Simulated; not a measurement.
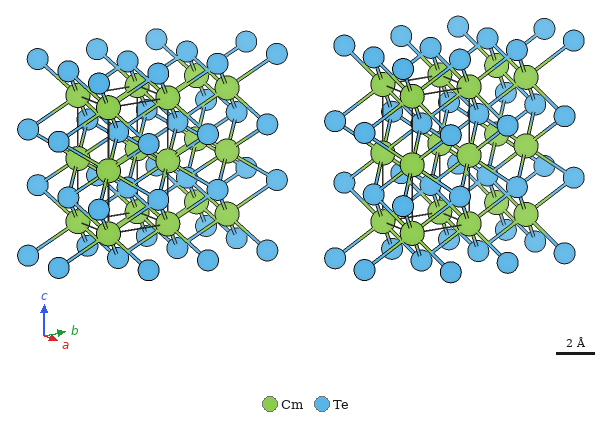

Two geometries of a crystal of CmTe (built on the NiAs type) (coarse preliminary run), drawn at one scale. One is the start of a relaxation, the other its converged end. Style: ball-and-stick. Shown: the cell of the calculation, repeated 1 × 2 × 1 with one cell outlined, slightly off an axis.

All numbers below come from DFT PBEsol, scalar-relativistic, plane waves, PAW. (plane-wave cutoff 420 eV; k-point mesh 4 × 4 × 4; occupations gaussian; smearing width 0.05 eV; collinear spin; cell relaxed at fixed volume; force threshold 0.04 eV/Å; at most 40 steps)

Which one is relaxed?

The right one is the relaxed one. No atom moves by more than 0.005 Å relative to the cell. The drawn cell changes at constant volume: a = b 4.819 → 4.623 Å (−4.1 %), c 6.717 → 7.299 Å (+8.7 %). Some distances before and after: Cm–Cm 3.358 → 3.650 Å, Cm–Te 3.250 → 3.233 Å. Bond angles that change, for instance: Cm–Te–Cm 62.2° → 68.7°, Te–Cm–Te 95.7° → 91.3°, Te–Cm–Te 84.3° → 88.7°. The space group stays P6_3/mmc (No. 194). Over 3 accepted moves (4 points after the start) the energy falls by 34.4 meV per atom. All forces vanish by symmetry, so only the cell relaxes. Pressure: −4.16 GPa at the start and −4.96 GPa at the end. The SCF was repeated once at an unchanged geometry on a basis and grid sized afresh for the cell, which shifted the energy by 0.2 meV per atom at most. The run may lie on a higher electronic state than the lowest, so the end point isn't shown to be the ground-state structure. The run took of the order of 80 core-seconds on a shared host.
